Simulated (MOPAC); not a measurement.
**Run report: CH$_{4}$FGeS (charge +1), geometry relaxation (part 2 of 3)**

The same run, continued: CH$_{4}$FGeS, charge +1; AM1, closed shell (MOPAC 23.2.5). The geometry was optimised with AM1.

Geometry of the input (Å):
```
C  -0.0829  1.2396  -0.6158
Ge 0.5082  -0.5866  -0.1772
F  1.8477  -0.4500  0.8582
S  -1.1164  -2.0038  0.6490
H  -0.9614  1.1997  -1.2874
H  -0.3523  1.7663  0.3210
H  0.7470  1.7758  -1.1154
H  -0.3366  -2.6969  1.4676
```

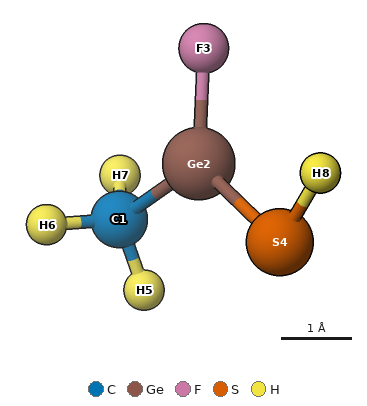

**Figure 1.** The geometry at step 21 of the log (ball-and-stick view, seen at a tilt; atoms are numbered from 1 in the order of the input).

**Trajectory as extended XYZ, continued**
```
8
Properties=species:S:1:pos:R:3:forces:R:3 step=6 energy=6.11608
C    -0.0621    1.2603   -0.7384    0.0598  -0.2882  -0.1287
Ge    0.4288   -0.4742    0.0593   -0.2787  -0.0096  -0.1727
F     1.9546   -0.5614    0.7046    0.1628  -0.0051   0.0172
S    -1.0959   -2.1023    0.5556    0.2056  -0.0271   0.1186
H    -0.9476    1.2094   -1.4055    0.0791  -0.0936  -0.0783
H    -0.3383    1.8049    0.1720   -0.1901   0.6228   0.3778
H     0.7656    1.7868   -1.2524    0.0765  -0.0805  -0.0569
H    -0.3606   -2.7421    1.4804   -0.1150  -0.1187  -0.0770
8
Properties=species:S:1:pos:R:3:forces:R:3 step=7 energy=6.09971
C    -0.0629    1.2579   -0.7429    0.2606   0.1451   0.0872
Ge    0.4219   -0.4648    0.0746   -0.0602  -0.0380  -0.1043
F     1.9633   -0.5709    0.6954   -0.0620   0.0229  -0.0707
S    -1.0927   -2.1101    0.5508    0.1479   0.0329   0.0771
H    -0.9396    1.2063   -1.4169   -0.0121  -0.1181  -0.0734
H    -0.3397    1.8347    0.1643   -0.0760   0.3540  -0.0216
H     0.7701    1.7829   -1.2724   -0.1375  -0.2496   0.1378
H    -0.3663   -2.7523    1.4728   -0.0606  -0.1492  -0.0322
8
Properties=species:S:1:pos:R:3:forces:R:3 step=8 energy=6.07911
C    -0.0572    1.2672   -0.7489   -0.4225   0.2431   0.6025
Ge    0.4089   -0.4512    0.1010    0.1756   0.0036  -0.0549
F     1.9730   -0.5852    0.6747   -0.3012   0.0639  -0.1236
S    -1.0843   -2.1262    0.5461   -0.0130   0.1519  -0.0446
H    -0.9227    1.1915   -1.4470    0.1086  -0.0857   0.1615
H    -0.3451    1.9128    0.1342    0.0578  -0.1510  -0.5285
H     0.7725    1.7560   -1.2821    0.3163  -0.0086  -0.0961
H    -0.3792   -2.7821    1.4557    0.0783  -0.2170   0.0837
8
Properties=species:S:1:pos:R:3:forces:R:3 step=9 energy=6.06283
C    -0.0606    1.2694   -0.7392   -0.0407   0.3915   0.4465
Ge    0.4096   -0.4517    0.1003   -0.0167   0.0755  -0.0484
F     1.9678   -0.5857    0.6729   -0.0927   0.0492  -0.0518
S    -1.0809   -2.1246    0.5456    0.0015   0.0463   0.0324
H    -0.9130    1.1794   -1.4414   -0.0888  -0.0812   0.0546
H    -0.3493    1.9488    0.1175    0.0873  -0.2543  -0.4953
H     0.7793    1.7414   -1.2903    0.1199  -0.0940   0.0686
H    -0.3824   -2.8025    1.4582    0.0301  -0.1331  -0.0066
8
Properties=species:S:1:pos:R:3:forces:R:3 step=10 energy=6.04739
C    -0.0602    1.2794   -0.7300    0.1210   0.1088  -0.0433
Ge    0.4062   -0.4464    0.1028   -0.0468   0.0503   0.0552
F     1.9645   -0.5912    0.6686   -0.0482   0.0572  -0.0444
S    -1.0755   -2.1288    0.5471   -0.0259   0.0283   0.0357
H    -0.9049    1.1611   -1.4384   -0.1058  -0.0342   0.0376
H    -0.3537    1.9864    0.0814    0.0099  -0.0586  -0.1116
H     0.7913    1.7203   -1.2944    0.0524  -0.0715   0.1112
H    -0.3869   -2.8324    1.4529    0.0434  -0.0803  -0.0403
8
Properties=species:S:1:pos:R:3:forces:R:3 step=11 energy=6.04234
C    -0.0574    1.2846   -0.7316    0.0633  -0.0043  -0.0598
Ge    0.4012   -0.4406    0.1138   -0.0319   0.0593   0.0598
F     1.9657   -0.5953    0.6589   -0.0475   0.0623  -0.0336
S    -1.0722   -2.1337    0.5455   -0.0516   0.0244   0.0457
H    -0.9011    1.1494   -1.4383   -0.0873  -0.0162   0.0012
H    -0.3563    2.0140    0.0533    0.0008  -0.0367   0.0015
H     0.8015    1.7065   -1.2940    0.0991  -0.0343   0.0399
H    -0.3895   -2.8559    1.4434    0.0552  -0.0545  -0.0547
8
Properties=species:S:1:pos:R:3:forces:R:3 step=12 energy=6.03909
C    -0.0539    1.2866   -0.7346    0.0044  -0.0750  -0.0651
Ge    0.3973   -0.4356    0.1240   -0.0573   0.0503   0.0425
F     1.9665   -0.5963    0.6500   -0.0139   0.0600  -0.0110
S    -1.0710   -2.1371    0.5450   -0.0763   0.0441   0.0286
H    -0.9003    1.1401   -1.4377   -0.0230   0.0029  -0.0210
H    -0.3578    2.0302    0.0320   -0.0022  -0.0069   0.0788
H     0.8133    1.6952   -1.2917    0.0902  -0.0232  -0.0125
H    -0.3894   -2.8770    1.4271    0.0782  -0.0522  -0.0403
8
Properties=species:S:1:pos:R:3:forces:R:3 step=13 energy=6.03637
C    -0.0505    1.2854   -0.7384   -0.0418  -0.0762  -0.0437
Ge    0.3934   -0.4316    0.1344   -0.0549   0.0400   0.0175
F     1.9684   -0.5944    0.6412   -0.0049   0.0540   0.0050
S    -1.0714   -2.1386    0.5444   -0.0816   0.0424   0.0334
H    -0.9001    1.1328   -1.4386    0.0527   0.0194  -0.0270
H    -0.3581    2.0390    0.0171    0.0115  -0.0094   0.0882
H     0.8256    1.6840   -1.2899    0.0377  -0.0305  -0.0327
H    -0.3862   -2.8981    1.4074    0.0814  -0.0399  -0.0408
8
Properties=species:S:1:pos:R:3:forces:R:3 step=14 energy=6.03292
C    -0.0468    1.2806   -0.7422   -0.0709  -0.0720  -0.0073
Ge    0.3906   -0.4294    0.1430   -0.1087   0.0252  -0.0190
F     1.9694   -0.5863    0.6335    0.0613   0.0308   0.0380
S    -1.0748   -2.1366    0.5464   -0.0775   0.0295   0.0281
H    -0.9000    1.1267   -1.4397    0.1283   0.0365  -0.0398
H    -0.3569    2.0379    0.0087    0.0242   0.0069   0.0829
H     0.8406    1.6690   -1.2846   -0.0353  -0.0277  -0.0540
H    -0.3774   -2.9237    1.3739    0.0785  -0.0292  -0.0289
8
Properties=species:S:1:pos:R:3:forces:R:3 step=15 energy=6.02940
C    -0.0441    1.2742   -0.7457   -0.0598   0.0026   0.0221
Ge    0.3872   -0.4268    0.1521   -0.0384  -0.0166  -0.0230
F     1.9733   -0.5783    0.6265   -0.0078   0.0214   0.0283
S    -1.0793   -2.1347    0.5482   -0.0526   0.0185   0.0386
H    -0.8961    1.1244   -1.4467    0.1597   0.0404  -0.0202
H    -0.3540    2.0338    0.0064    0.0471  -0.0204   0.0069
H     0.8518    1.6540   -1.2846   -0.1116  -0.0311  -0.0230
H    -0.3668   -2.9475    1.3389    0.0634  -0.0147  -0.0296
8
Properties=species:S:1:pos:R:3:forces:R:3 step=16 energy=6.02565
C    -0.0420    1.2641   -0.7460   -0.0368   0.0163   0.0571
Ge    0.3872   -0.4308    0.1519   -0.1125  -0.0233  -0.0302
F     1.9733   -0.5604    0.6260    0.0711  -0.0210   0.0477
S    -1.0877   -2.1260    0.5561   -0.0118  -0.0334   0.0425
H    -0.8894    1.1270   -1.4534    0.1280   0.0366  -0.0183
H    -0.3481    2.0143    0.0178    0.0427   0.0097  -0.0461
H     0.8603    1.6367   -1.2784   -0.1091   0.0148  -0.0274
H    -0.3483   -2.9718    1.2879    0.0284   0.0003  -0.0252
8
Properties=species:S:1:pos:R:3:forces:R:3 step=17 energy=6.02392
C    -0.0416    1.2626   -0.7465    0.0117   0.0616   0.0411
Ge    0.3847   -0.4289    0.1568   -0.0012  -0.0475  -0.0097
F     1.9765   -0.5583    0.6234   -0.0534  -0.0146   0.0147
S    -1.0895   -2.1270    0.5581   -0.0135  -0.0032   0.0343
H    -0.8810    1.1288   -1.4625    0.0629   0.0212   0.0031
H    -0.3454    2.0177    0.0152    0.0473  -0.0242  -0.0898
H     0.8609    1.6293   -1.2843   -0.0945   0.0204   0.0184
H    -0.3427   -2.9836    1.2662    0.0408  -0.0136  -0.0121
8
Properties=species:S:1:pos:R:3:forces:R:3 step=18 energy=6.02277
C    -0.0408    1.2616   -0.7452    0.0331   0.0337   0.0042
Ge    0.3837   -0.4301    0.1564    0.0084  -0.0330   0.0062
F     1.9761   -0.5539    0.6241   -0.0666  -0.0241   0.0070
S    -1.0915   -2.1257    0.5629   -0.0104  -0.0081   0.0217
H    -0.8731    1.1313   -1.4681   -0.0074   0.0047   0.0036
H    -0.3423    2.0191    0.0128    0.0250  -0.0034  -0.0566
H     0.8603    1.6244   -1.2851   -0.0220   0.0441   0.0155
H    -0.3351   -2.9956    1.2431    0.0398  -0.0139  -0.0015
8
Properties=species:S:1:pos:R:3:forces:R:3 step=19 energy=6.02213
C    -0.0400    1.2633   -0.7449    0.0316  -0.0009  -0.0232
Ge    0.3832   -0.4302    0.1560   -0.0109  -0.0164   0.0052
F     1.9746   -0.5545    0.6247   -0.0492  -0.0262   0.0089
S    -1.0912   -2.1266    0.5653   -0.0150  -0.0008   0.0145
H    -0.8700    1.1320   -1.4695   -0.0321  -0.0039  -0.0035
H    -0.3412    2.0242    0.0075    0.0052   0.0172  -0.0040
H     0.8595    1.6261   -1.2852    0.0253   0.0459  -0.0006
H    -0.3322   -3.0009    1.2361    0.0450  -0.0150   0.0028
8
Properties=species:S:1:pos:R:3:forces:R:3 step=20 energy=6.02148
C    -0.0378    1.2654   -0.7458    0.0194  -0.0247  -0.0513
Ge    0.3815   -0.4296    0.1570   -0.0345   0.0057  -0.0007
F     1.9725   -0.5547    0.6246   -0.0261  -0.0309   0.0127
S    -1.0912   -2.1278    0.5695    0.0008  -0.0130   0.0167
H    -0.8660    1.1321   -1.4723   -0.0344  -0.0083  -0.0025
H    -0.3392    2.0316   -0.0009   -0.0128   0.0283   0.0445
H     0.8616    1.6278   -1.2853    0.0558   0.0360  -0.0152
H    -0.3246   -3.0142    1.2193    0.0318   0.0069  -0.0043
8
Properties=species:S:1:pos:R:3:forces:R:3 step=21 energy=6.02093
C    -0.0359    1.2683   -0.7477    0.0096  -0.0343  -0.0540
Ge    0.3804   -0.4289    0.1562   -0.0580   0.0134  -0.0086
F     1.9698   -0.5576    0.6262   -0.0047  -0.0289   0.0144
S    -1.0902   -2.1298    0.5730   -0.0027   0.0093   0.0000
H    -0.8652    1.1333   -1.4731   -0.0209  -0.0077  -0.0047
H    -0.3377    2.0354   -0.0048   -0.0235   0.0340   0.0699
H     0.8624    1.6349   -1.2862    0.0591   0.0141  -0.0227
H    -0.3190   -3.0189    1.2111    0.0412   0.0000   0.0057
8
Properties=species:S:1:pos:R:3:forces:R:3 step=22 energy=6.02020
C    -0.0312    1.2730   -0.7530   -0.0128  -0.0075  -0.0266
Ge    0.3769   -0.4272    0.1555   -0.0512   0.0262  -0.0170
F     1.9646   -0.5619    0.6293   -0.0003  -0.0251   0.0070
S    -1.0887   -2.1322    0.5809    0.0214  -0.0021  -0.0047
H    -0.8632    1.1356   -1.4763    0.0235   0.0055   0.0047
H    -0.3342    2.0397   -0.0084   -0.0192   0.0070   0.0474
H     0.8673    1.6459   -1.2890    0.0189  -0.0313  -0.0114
H    -0.3020   -3.0337    1.1872    0.0198   0.0274   0.0006
8
Properties=species:S:1:pos:R:3:forces:R:3 step=23 energy=6.01991
C    -0.0317    1.2738   -0.7532   -0.0107   0.0018  -0.0067
Ge    0.3773   -0.4273    0.1530   -0.0369   0.0102  -0.0113
F     1.9637   -0.5644    0.6316   -0.0095  -0.0178   0.0011
S    -1.0875   -2.1323    0.5806    0.0001   0.0209  -0.0149
H    -0.8650    1.1372   -1.4749    0.0233   0.0099   0.0022
H    -0.3346    2.0359   -0.0028   -0.0104   0.0023   0.0208
H     0.8656    1.6493   -1.2900    0.0064  -0.0312  -0.0028
H    -0.3022   -3.0260    1.1950    0.0378   0.0039   0.0116
8
Properties=species:S:1:pos:R:3:forces:R:3 step=24 energy=6.01963
C    -0.0315    1.2744   -0.7537   -0.0045   0.0137   0.0176
Ge    0.3766   -0.4272    0.1502   -0.0085  -0.0061   0.0045
F     1.9617   -0.5665    0.6345   -0.0263  -0.0112  -0.0092
S    -1.0862   -2.1316    0.5820   -0.0010   0.0079  -0.0132
H    -0.8648    1.1399   -1.4753    0.0123   0.0154   0.0001
H    -0.3341    2.0315    0.0033    0.0026  -0.0055  -0.0203
H     0.8656    1.6501   -1.2911   -0.0050  -0.0219   0.0113
H    -0.2967   -3.0234    1.1952    0.0304   0.0077   0.0093
8
Properties=species:S:1:pos:R:3:forces:R:3 step=25 energy=6.01946
C    -0.0313    1.2753   -0.7539   -0.0044   0.0133   0.0241
Ge    0.3758   -0.4266    0.1491    0.0034  -0.0121   0.0119
F     1.9601   -0.5688    0.6356   -0.0299  -0.0057  -0.0139
S    -1.0847   -2.1316    0.5826   -0.0030  -0.0043  -0.0081
H    -0.8640    1.1417   -1.4759    0.0037   0.0155  -0.0020
H    -0.3339    2.0314    0.0045    0.0075  -0.0068  -0.0310
H     0.8660    1.6499   -1.2915   -0.0012  -0.0139   0.0142
H    -0.2928   -3.0222    1.1962    0.0238   0.0139   0.0047
8
Properties=species:S:1:pos:R:3:forces:R:3 step=26 energy=6.01913
C    -0.0305    1.2779   -0.7546   -0.0039   0.0030   0.0237
Ge    0.3731   -0.4246    0.1485    0.0130  -0.0203   0.0181
F     1.9562   -0.5750    0.6367   -0.0255   0.0070  -0.0181
S    -1.0808   -2.1328    0.5839   -0.0072  -0.0275   0.0027
H    -0.8613    1.1462   -1.4787   -0.0110   0.0110  -0.0057
H    -0.3334    2.0346    0.0029    0.0117  -0.0016  -0.0301
H     0.8682    1.6483   -1.2919    0.0128   0.0014   0.0143
H    -0.2827   -3.0207    1.1969    0.0100   0.0269  -0.0050
8
Properties=species:S:1:pos:R:3:forces:R:3 step=27 energy=6.01888
C    -0.0296    1.2800   -0.7555   -0.0062  -0.0046   0.0169
Ge    0.3706   -0.4228    0.1492    0.0019  -0.0210   0.0120
F     1.9530   -0.5799    0.6364   -0.0091   0.0154  -0.0157
S    -1.0779   -2.1345    0.5849   -0.0108  -0.0358   0.0077
H    -0.8588    1.1503   -1.4818   -0.0129   0.0039  -0.0049
H    -0.3327    2.0387   -0.0008    0.0107   0.0041  -0.0169
H     0.8712    1.6466   -1.2912    0.0236   0.0088   0.0088
H    -0.2737   -3.0192    1.1959    0.0028   0.0293  -0.0079
8
Properties=species:S:1:pos:R:3:forces:R:3 step=28 energy=6.01865
C    -0.0284    1.2814   -0.7564   -0.0066  -0.0082   0.0052
Ge    0.3681   -0.4213    0.1510   -0.0198  -0.0143  -0.0034
F     1.9506   -0.5831    0.6347    0.0110   0.0195  -0.0090
S    -1.0759   -2.1367    0.5856   -0.0126  -0.0334   0.0090
H    -0.8562    1.1543   -1.4852   -0.0045  -0.0046  -0.0004
H    -0.3316    2.0435   -0.0058    0.0073   0.0085   0.0022
H     0.8756    1.6439   -1.2892    0.0258   0.0106   0.0018
H    -0.2650   -3.0170    1.1932   -0.0005   0.0219  -0.0052
8
Properties=species:S:1:pos:R:3:forces:R:3 step=29 energy=6.01849
C    -0.0275    1.2818   -0.7567   -0.0054  -0.0052  -0.0024
Ge    0.3666   -0.4210    0.1523   -0.0339  -0.0053  -0.0147
F     1.9497   -0.5832    0.6330    0.0186   0.0178  -0.0042
S    -1.0757   -2.1383    0.5860   -0.0108  -0.0223   0.0058
H    -0.8545    1.1565   -1.4871    0.0076  -0.0086   0.0042
H    -0.3306    2.0463   -0.0088    0.0050   0.0073   0.0124
H     0.8793    1.6418   -1.2868    0.0182   0.0074  -0.0024
H    -0.2600   -3.0144    1.1909    0.0007   0.0088   0.0013
8
Properties=species:S:1:pos:R:3:forces:R:3 step=30 energy=6.01837
C    -0.0265    1.2819   -0.7565   -0.0026  -0.0008  -0.0048
Ge    0.3657   -0.4214    0.1526   -0.0336   0.0020  -0.0169
F     1.9497   -0.5817    0.6318    0.0117   0.0138  -0.0038
S    -1.0764   -2.1395    0.5864   -0.0048  -0.0102   0.0018
H    -0.8531    1.1576   -1.4878    0.0165  -0.0077   0.0060
H    -0.3295    2.0475   -0.0096    0.0044   0.0030   0.0137
H     0.8824    1.6406   -1.2846    0.0067   0.0034  -0.0033
H    -0.2569   -3.0117    1.1898    0.0016  -0.0036   0.0073
8
Properties=species:S:1:pos:R:3:forces:R:3 step=31 energy=6.01829
C    -0.0255    1.2821   -0.7559   -0.0008   0.0022  -0.0026
Ge    0.3650   -0.4221    0.1521   -0.0227   0.0056  -0.0115
F     1.9496   -0.5799    0.6312   -0.0024   0.0101  -0.0064
S    -1.0771   -2.1405    0.5868    0.0037  -0.0031   0.0000
H    -0.8518    1.1580   -1.4876    0.0184  -0.0035   0.0047
H    -0.3284    2.0480   -0.0089    0.0057  -0.0029   0.0083
H     0.8846    1.6402   -1.2829   -0.0016   0.0016  -0.0020
H    -0.2549   -3.0093    1.1905   -0.0003  -0.0101   0.0095
8
Properties=species:S:1:pos:R:3:forces:R:3 step=32 energy=6.01822
C    -0.0243    1.2826   -0.7552   -0.0005   0.0016   0.0002
Ge    0.3643   -0.4227    0.1509   -0.0077   0.0060  -0.0029
F     1.9492   -0.5785    0.6309   -0.0163   0.0072  -0.0096
S    -1.0775   -2.1415    0.5873    0.0125  -0.0009   0.0008
H    -0.8501    1.1584   -1.4872    0.0143   0.0021   0.0013
H    -0.3271    2.0480   -0.0074    0.0067  -0.0066   0.0020
H     0.8863    1.6405   -1.2816   -0.0044   0.0018  -0.0001
H    -0.2532   -3.0071    1.1931   -0.0047  -0.0112   0.0082
8
Properties=species:S:1:pos:R:3:forces:R:3 step=33 energy=6.01816
C    -0.0230    1.2833   -0.7546   -0.0017  -0.0002   0.0021
Ge    0.3633   -0.4231    0.1497    0.0038   0.0042   0.0046
F     1.9483   -0.5776    0.6306   -0.0225   0.0053  -0.0109
S    -1.0773   -2.1426    0.5877    0.0186  -0.0024   0.0036
H    -0.8482    1.1592   -1.4869    0.0069   0.0071  -0.0025
H    -0.3257    2.0480   -0.0059    0.0067  -0.0081  -0.0030
H     0.8877    1.6414   -1.2806   -0.0022   0.0025   0.0017
H    -0.2518   -3.0053    1.1971   -0.0095  -0.0084   0.0044
8
Properties=species:S:1:pos:R:3:forces:R:3 step=34 energy=6.01810
C    -0.0214    1.2842   -0.7541   -0.0029  -0.0026   0.0013
Ge    0.3621   -0.4230    0.1489    0.0097   0.0007   0.0077
F     1.9469   -0.5773    0.6300   -0.0199   0.0041  -0.0092
S    -1.0766   -2.1441    0.5882    0.0207  -0.0058   0.0073
H    -0.8457    1.1604   -1.4873   -0.0014   0.0106  -0.0054
H    -0.3240    2.0482   -0.0047    0.0043  -0.0061  -0.0043
H     0.8893    1.6425   -1.2798    0.0028   0.0025   0.0030
H    -0.2506   -3.0045    1.2013   -0.0133  -0.0034  -0.0003
8
Properties=species:S:1:pos:R:3:forces:R:3 step=35 energy=6.01803
C    -0.0189    1.2853   -0.7539   -0.0048  -0.0034  -0.0030
Ge    0.3598   -0.4224    0.1486    0.0066  -0.0044   0.0039
F     1.9445   -0.5771    0.6282   -0.0020   0.0022  -0.0017
S    -1.0749   -2.1465    0.5889    0.0146  -0.0092   0.0104
H    -0.8414    1.1632   -1.4891   -0.0098   0.0125  -0.0058
H    -0.3211    2.0488   -0.0042   -0.0019  -0.0009  -0.0021
H     0.8925    1.6436   -1.2781    0.0106   0.0005   0.0033
H    -0.2491   -3.0047    1.2065   -0.0134   0.0026  -0.0050
```

Time and hardware: the MOPAC run behind this (8 atoms in its input) took 0.1 s of wall time on one thread of Arm Neoverse V1. The command was `mopac run.mop`. The host was shared, so the time is rough.
